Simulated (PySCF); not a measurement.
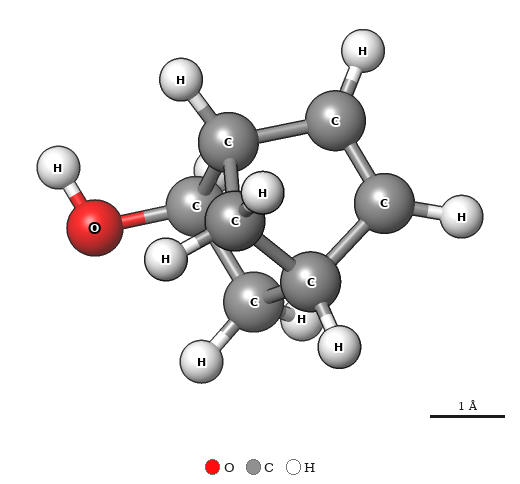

Figure 1. The structure (ball-and-stick view, seen at a tilt). Bond lengths as drawn: C–C 1.33 to 1.56 Å, C–H 1.07 to 1.10 Å, C–O 1.41 Å and H–O 0.96 Å.

## C7H10O: NMR shielding calculation

The run: NMR shielding calculation of C7H10O, SMILES O[C@@H]1C[C@H]2C=C[C@@H]1C2. Method and program: GIAO wB97X-D/pcSseg-1 NMR shielding, non-relativistic, IEF-PCM dichloromethane (PySCF 2.14.0).

The geometry comes from this level: GFN2-xTB. Figures and captions count atoms from 1; the log counts them from 0 in places.

### The input
```
{"job": {"xc": "wB97X-D", "basis": "pcSseg-1", "solvent": "dichloromethane", "kind": "nmr", "pop": false}, "charge": 0, "multiplicity": 1}
O     -2.127116     1.028700     0.284517
C     -0.831319     0.898186    -0.253121
C     -0.770493    -0.395058    -1.087472
C      0.316090    -1.227381    -0.370384
C      1.609282    -0.487614    -0.606353
C      1.566344     0.628055     0.109114
C      0.249002     0.645368     0.838210
C      0.039120    -0.851369     1.088560
H     -2.144239     1.781372     0.884974
H     -0.584179     1.789239    -0.848835
H     -0.524503    -0.207191    -2.130414
H     -1.740346    -0.886911    -1.032867
H      0.312054    -2.283549    -0.626382
H      2.371528    -0.809441    -1.291944
H      2.282066     1.428989     0.142670
H      0.177132     1.314351     1.694050
H     -0.973299    -1.088979     1.409536
H      0.764116    -1.270448     1.784481
```

The first line tells a small driver script what to run in PySCF; the rest is the geometry in Å.

Launch command:
```bash
OMP_NUM_THREADS=1 python <driver script> task.json out
```

### Output
```
coarse grid: 14888 points
cycle   1  E = -347.6536699445  dE =  1.767e+00  |g| = 6.321e-01  |ddm| = 3.768e+00
cycle   2  E = -347.6600780774  dE = -6.408e-03  |g| = 6.610e-01  |ddm| = 9.458e-01
cycle   3  E = -347.7317656932  dE = -7.169e-02  |g| = 4.989e-02  |ddm| = 4.842e-01
cycle   4  E = -347.7322437405  dE = -4.780e-04  |g| = 2.480e-02  |ddm| = 6.729e-02
cycle   5  E = -347.7323881118  dE = -1.444e-04  |g| = 4.974e-03  |ddm| = 2.837e-02
cycle   6  E = -347.7323948982  dE = -6.786e-06  |g| = 1.149e-03  |ddm| = 7.057e-03
final grid: 143384 points
cycle   7  E = -347.7960852672  dE = -2.369e-04  |g| = 4.738e-03  |ddm| = 7.266e-02
cycle   8  E = -347.7960894791  dE = -4.212e-06  |g| = 3.777e-03  |ddm| = 1.391e-02
cycle   9  E = -347.7960926081  dE = -3.129e-06  |g| = 5.677e-04  |ddm| = 3.583e-03
cycle  10  E = -347.7960927387  dE = -1.306e-07  |g| = 2.495e-04  |ddm| = 1.593e-03
cycle  11  E = -347.7960927505  dE = -1.183e-08  |g| = 6.373e-05  |ddm| = 2.731e-04
cycle  12  E = -347.7960927521  dE = -1.532e-09  |g| = 1.281e-05  |ddm| = 1.517e-04
cycle  13  E = -347.7960927521  dE = -6.389e-11  |g| = 4.498e-06  |ddm| = 2.828e-05
```

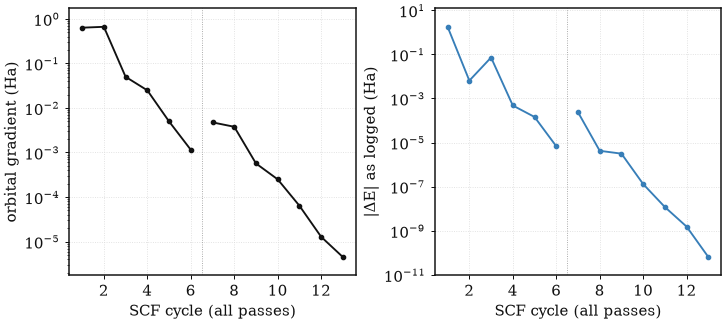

Figure 2. Convergence of the self-consistent field: orbital gradient and size of the energy change against the SCF cycle. The dotted line marks the change from a coarse to the final integration grid. The first 6 cycles use a coarse grid, the final grid takes over at cycle 7, and the field converges after 13 cycles in all.

```
converged SCF energy = -347.7960927521

GIAO shielding tensors (ppm)
atom      isotropic    diamagn.    paramagn.     s11        s22        s33       span
  0 O      282.752     389.243    -106.490    242.177    257.396    348.684    106.507
  1 C      110.497     243.816    -133.319     82.749    103.116    145.628     62.879
  2 C      147.863     245.736     -97.873    134.657    151.506    157.425     22.768
  3 C      143.908     247.227    -103.319    135.787    141.207    154.729     18.943
  4 C       35.542     254.647    -219.105    -82.433     31.579    157.479    239.912
  5 C       43.455     254.391    -210.936    -73.245     45.315    158.294    231.539
  6 C      132.923     247.391    -114.468    121.350    133.504    143.916     22.566
  7 C      137.685     246.632    -108.948    111.114    145.691    156.248     45.134
  8 H       30.405      31.090      -0.685     20.937     26.520     43.758     22.821
  9 H       27.659      30.265      -2.606     23.116     27.463     32.399      9.282
 10 H       30.144      29.371       0.773     25.720     27.562     37.151     11.431
 11 H       30.386      29.686       0.700     26.231     28.368     36.559     10.328
 12 H       29.103      31.119      -2.016     25.116     25.967     36.224     11.108
 13 H       25.139      31.417      -6.278     24.275     25.025     26.116      1.840
 14 H       25.417      31.571      -6.154     24.285     25.480     26.486      2.200
 15 H       29.268      32.259      -2.992     25.640     27.016     35.147      9.508
 16 H       30.019      30.638      -0.619     25.366     27.950     36.740     11.374
 17 H       30.284      30.705      -0.420     26.563     27.387     36.903     10.340
```

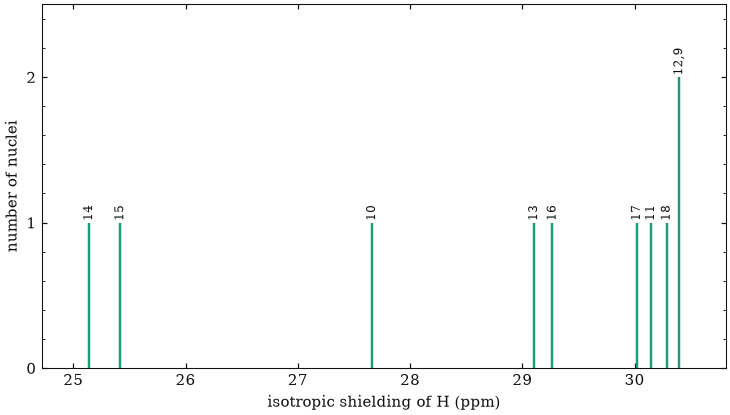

Figure 3. Isotropic shieldings of the hydrogen nuclei in this fixed geometry, labelled by atom number; shielding grows to the right, so chemical shift grows to the left. The least shielded is H14 (25.1 ppm), the most shielded H9 (30.4 ppm).

### Results in brief

| quantity | value |
| --- | --- |
| outcome | converged |
| total energy | −347.796093 hartree |
| HOMO | −8.71 eV |
| LUMO | 2.20 eV |
| dipole moment | 1.58 D |
| isotropic shielding, O | 282.8 ppm |
| isotropic shielding, C | 35.5 to 147.9 ppm |
| isotropic shielding, H | 25.1 to 30.4 ppm |
| hardware | 1 CPU thread, shared host |
| wall time | 44 s |
| peak memory | 1.1 GiB |

Hardware used: one thread of Arm Neoverse V1. The machine was shared with other jobs.
